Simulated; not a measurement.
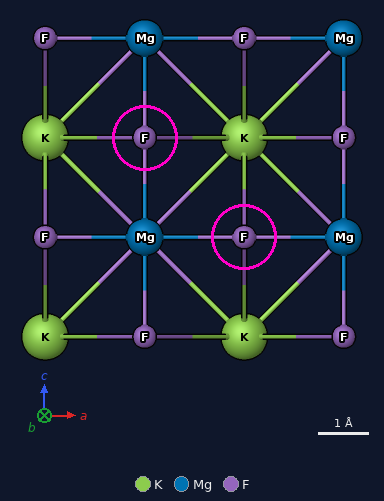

Perfect KMgF3. Style: ball-and-stick. Shown: the atoms within 5.1 Å of one point, in a slice 5.0 Å thick across the line of sight, along the b axis.

All numbers below come from an electronic-structure code, DFT, PBEsol, PAW, plane waves. Settings: plane-wave cutoff 420 eV; k-point mesh 1 × 1 × 1; mesh shifted by (0.25, 0.25, 0.25); no spin polarisation. Fermi-Dirac smearing of 0.01 eV. A uniform background neutralises the charged cell. The axes drawn are those of the host's conventional cell.

A fluorine atom is replaced by nitrogen and an extra fluorine atom is put between the host's atoms (an interstitial), the two sites 3.5 Å apart at the ringed places, in charge state −1. The supercell has 40 sites, and the atoms are relaxed at the host's cell.

> How do the neighbours respond?

In the host the F atom has 2 Mg at 2.00 Å; the N atom ends with 2 Mg at 2.06 to 2.07 Å. The F atom starts at a place that has, in the undisturbed host, about 4 F at 1.99 to 2.00 Å, 2 K at 2.00 Å around it and ends with 2 Mg at 2.04 to 2.07 Å, 3 F at 2.23 to 2.45 Å, 2 K at 2.35 to 2.36 Å. Of the host's atoms, a fluorine atom moves furthest from its site, by 1.10 Å. The N atom itself moves about 0.06 Å from where it was put, the exact value depending on how a shift of the host is counted. The F atom itself moves about 0.84 Å from where it was put, the exact value depending on how a shift of the host is counted.

The relaxed defect, seen from the same direction:

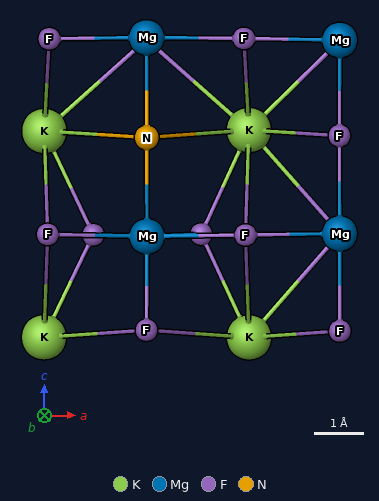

Limits of the set-up: the periodic images lie only 8.0 Å apart, so the values are limited by the cell's size; the cell is charged, on a uniform background, and energies carry no finite-size correction.

Timing: the PBEsol relaxation behind this (41 atoms in its input) took 15 s on one NVIDIA GB300 GPU, with 8 threads of Arm Neoverse V2. The command was `dft run in.yaml --threads 8 --pin off --max-ram 118750MiB --runs-dir r --events-out ev --progress --plain --backend cuda --devices 0,`. The machine was shared, so the time is rough. The program was a development build.
